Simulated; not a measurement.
The Am⁹¹⁺ ion; electrons: [He] 2s2. Level of theory: Dirac Kohn-Sham, PBE, spin-unpolarised, spherical densities, finite nucleus. Computed with the in-house radial solver.

```
Z 95
configuration [He] 2s2 2p0 3s0
relativity Dirac
functional pbe,pbe
spin unpolarised
j_filling average
nucleus finite rms 5.9048 fm
c 137.035999084
```

Wanted: the large and small radial components of the 2s1/2 spinor.

The spinor has κ = −1: the large component has l = 0 and 1 radial node (r = 0.0157 bohr), the small one has l = 1. The small component carries 3.5 % of the norm; ⟨r⟩ = 0.0519 bohr and the eigenvalue is −34.99 keV.

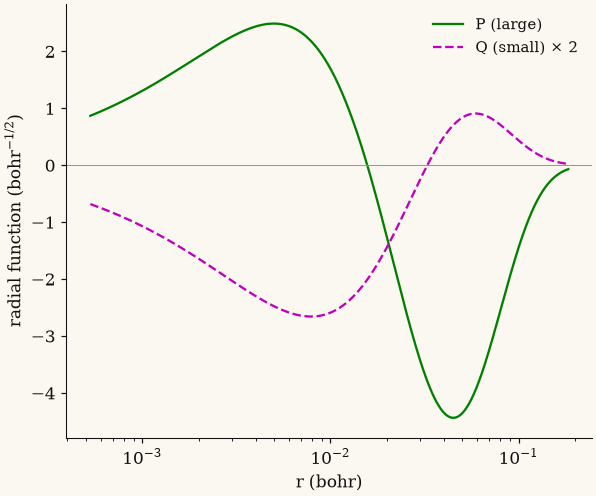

Time and hardware: the run behind this took 0.04 s of wall time on one thread (processor not recorded).
